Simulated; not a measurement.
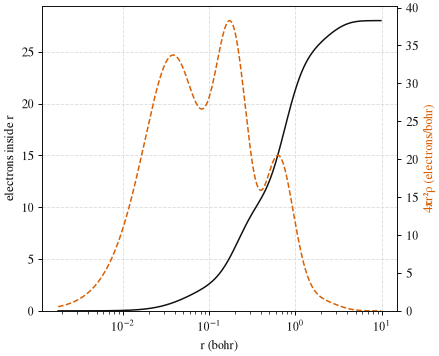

System: a free Ni atom, configuration [Ar] 3d8 4s2 (high spin). Level of theory: non-relativistic Kohn-Sham, r2SCAN, spin-polarised, spherical densities, point nucleus. Computed with the in-house radial solver.

```
Z 28
configuration [Ar] 3d8 4s2
relativity non-relativistic
functional r2scan,r2scan
spin polarised
nucleus point
```

The plot shows the number of electrons inside radius r (solid) and the radial density 4πr²ρ (dashed).

Question: What does the plot show?

Answer: The count levels off at 28 electrons. Half of them lie within 0.578 bohr, 90 % within 1.67 bohr and 99 % within 4.11 bohr. The radial density has minima at 0.0829 and 0.401 bohr, where the count stands at 2.1 and 10.8; these part the shells that the density resolves.

The run behind this took 0.23 s (wall time) on one thread (processor not recorded).
